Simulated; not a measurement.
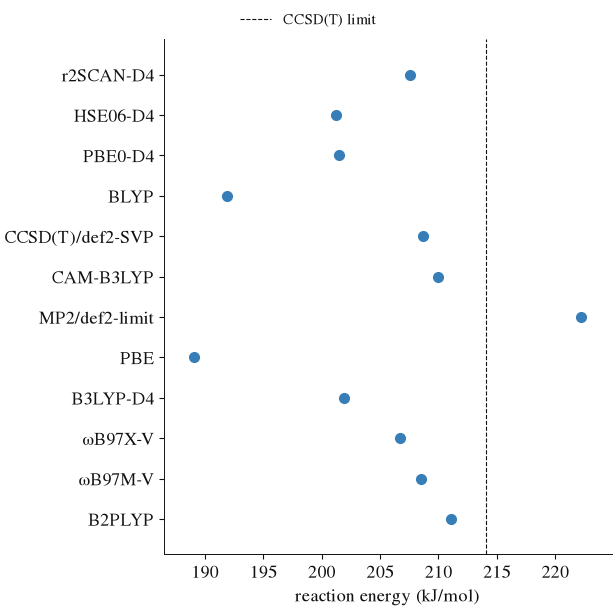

Electronic reaction energy of ZnSiH₄O₂ ([OH][Zn][O][SiH3]) + C₂H₅ClO (CC(O)Cl) → CH₅ClOSi (OC([SiH3])Cl) + CH₄O₂Zn (C[O][Zn][OH]) (SMILES in brackets) at several levels (functionals in def2-TZVPP unless a basis is named), isolated molecules at PBE0-D4 triple-zeta geometries, minima by their frequencies, no zero-point or thermal terms. The line is frozen-core CCSD(T) at the basis limit (MP2 extrapolated from triple and quadruple zeta, plus CCSD(T) less MP2 in a smaller set). Choice of cores on heavy atoms: Zn/Cu 3s3p. B2PLYP holds a correlation term that converges slowly with the basis, so part of the distance to the limit is basis error. No dispersion term is added to BLYP, CAM-B3LYP, PBE and B2PLYP. The distance of CCSD(T)/def2-SVP to the limit includes basis error.

Q: What range do the values span, the line included?

A: From 189.1 kJ/mol (PBE) to 222.2 kJ/mol (MP2/def2-limit).

Q: Which level comes closest to the line (CCSD(T) limit), and which misses most?

A: Closest B2PLYP (211.1 kJ/mol), against 214.1 kJ/mol; farthest PBE (189.1 kJ/mol).

Caveats: no scalar relativity up to krypton; one conformer of each flexible molecule.
